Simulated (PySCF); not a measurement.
**C2H4N2OSi: core-level calculation**

- system: C2H4N2OSi
- method: delta-SCF UKS PBE, pcX-2 on the ionised atom, pcseg-1 elsewhere, spin-free X2C (PySCF 2.14.0)

Figures and captions count atoms from 1; the log counts them from 0 in places.

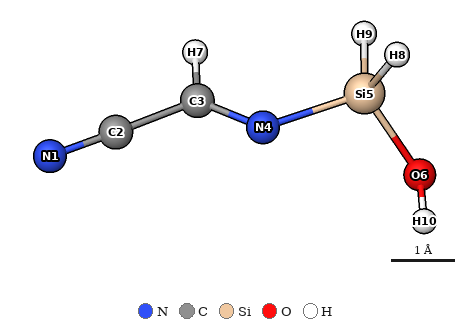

Figure 1. The structure (ball-and-stick view, seen at a tilt; atoms are numbered from 1 in the order of the input).

Input file:
```
{"job": {"kind": "xps", "xc": "PBE"}, "charge": 0, "multiplicity": 1}
N      3.588057     0.639885    -0.505124
C      2.514974     0.203945    -0.505377
C      1.183695    -0.373163    -0.517983
N      0.189039     0.260955    -0.067263
Si    -1.463497    -0.353735    -0.058989
O     -2.418740     0.681627    -0.922501
H      1.147037    -1.394371    -0.952816
H     -1.840110    -0.436488     1.379810
H     -1.562748    -1.676613    -0.737638
H     -2.434873     1.603204    -0.646377
```

The first line tells a small driver script what to run in PySCF; the rest is the geometry in Å.

Launched with:
```bash
OMP_NUM_THREADS=1 python <driver script> task.json out
```

Log:
```
ground state, core basis on atom 0 (N), 139 functions
  cycle   1  E = -552.90273595  |g| = 8.73e-01
  cycle   2  E = -551.81041847  |g| = 2.37e+00
  cycle   3  E = -553.03503529  |g| = 2.94e-01
  cycle   4  E = -553.03852622  |g| = 2.87e-01
  cycle   5  E = -553.05514424  |g| = 1.04e-01
  cycle   6  E = -553.05777330  |g| = 1.50e-02
  cycle   7  E = -553.05782295  |g| = 8.50e-03
  cycle   8  E = -553.05783461  |g| = 3.79e-03
  cycle   9  E = -553.05783906  |g| = 6.96e-04
  cycle  10  E = -553.05783977  |g| = 1.70e-04
  E(ground) = -553.05719339 Eh
hole in N 1s of atom 0
[... 110 cycles left out ...]
  cycle   3  E = -532.46408942  |g| = 1.24e+00
  cycle   4  E = -532.77001007  |g| = 1.02e+00
  cycle   5  E = -533.17666271  |g| = 4.97e-01
  cycle   6  E = -533.29046533  |g| = 1.40e-01
  cycle   7  E = -533.30130043  |g| = 3.95e-02
  cycle   8  E = -533.30181641  |g| = 2.32e-02
  cycle   9  E = -533.30199471  |g| = 1.22e-02
  cycle  10  E = -533.30205668  |g| = 3.37e-03
  cycle  11  E = -533.30206307  |g| = 6.17e-04
  cycle  12  E = -533.30206312  |g| = 1.28e-04
  E(ion) = -533.30156217 Eh   <S^2> = 0.7562   hole on atom = 1.000   binding energy = 538.086 eV
```

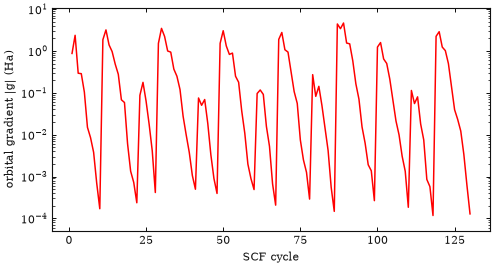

Figure 2. Convergence of the self-consistent field: orbital gradient |g| against the SCF cycle. All cycles printed in the log are drawn one after another.

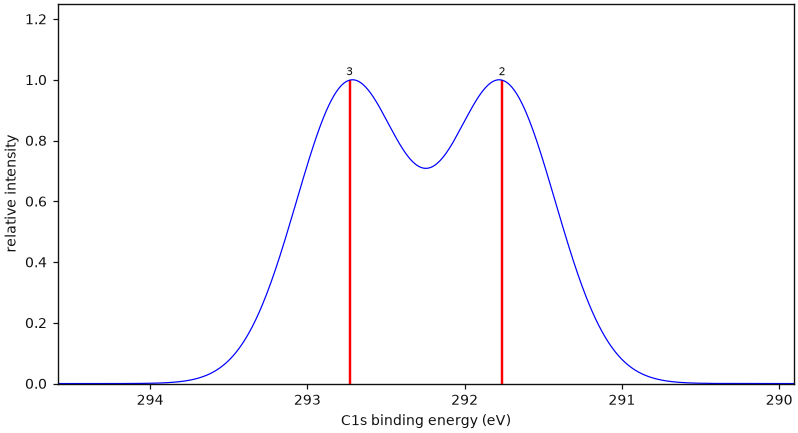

Figure 3. C1s binding energies by ΔSCF of the atoms computed, labelled by atom number, with a Gaussian envelope of 0.8 eV full width. They run from 291.76 eV (atom 2) to 292.73 eV (atom 3).

Summary:

- outcome: converged
- hardware: 1 CPU thread, shared host
- wall time: 21 s
- peak memory: 0.55 GiB

Hardware: one thread of Arm Neoverse V2. The machine was shared with other jobs.
